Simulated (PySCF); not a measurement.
```xyz
5
charge 0, multiplicity 1
W    -0.0136   -0.0137   -0.0009
O    -0.0275   -1.3711   -1.0107
O    -1.4338   -0.1044    0.9141
F    -0.0811    1.5141   -1.0556
F     1.4427   -0.1391    1.1456
```

The geometry was computed by an optimisation with PBE0/def2-SVP with core potentials.

What structure does this define?

It has 5 atoms: 1 tungsten, 2 oxygen and 2 fluorine (WO2F2). This geometry has C2v symmetry. Coordination: 1 W tetrahedral.

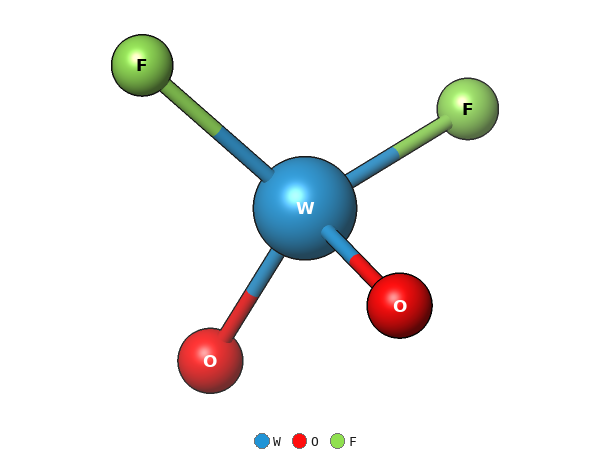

The search tried a few shapes and spins; others may lie lower.

Run time: the run behind this (5 atoms in its input) took 22 s of wall time on 4 threads (processor not recorded).
